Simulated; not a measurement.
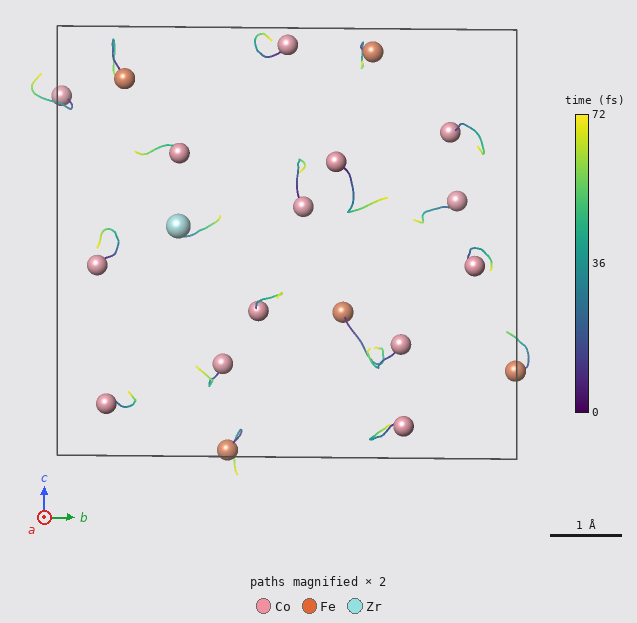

First-principles dynamics of an amorphous cell of composition ZrFe5Co14 (20 atoms in the cell), 72 fs long. Lines trace each atom's path, coloured by time; spheres stand at the starting positions. The excursions are magnified 2 times. Seen along the a axis in the simulation cell.

The calculation used DFT PBE, scalar-relativistic, plane waves, PAW. Set-up: plane-wave cutoff 320 eV; k-point mesh 1 × 1 × 1; Fermi-Dirac smearing 0.225 eV; set temperature 2610 K; time step 3 fs.

### Describe the motion.

Root-mean-square distances from the starting positions over the second half, with the common drift of all atoms taken out: Zr 0.30 Å, Fe 0.29 Å, Co 0.28 Å. The run lasts only 72 fs, too short to tell vibration from diffusion.

Limits of the set-up: the k-point mesh may be coarse for a cell with partly filled bands; the cutoff lies below the recommended one; the periodic images lie only 6.0 Å apart, so the values are limited by the cell's size.

The PBE dynamics run behind this (20 atoms in its input) took 79 s of wall time on 2 threads of Arm Neoverse V1, with a peak memory of 0.51 GiB. The command was `dft run input.yaml --threads 2 --pin off --max-ram 5120MiB --backend cpu --events-out ev --progress --plain --runs-dir out`. The host was shared, and the program was a development build.
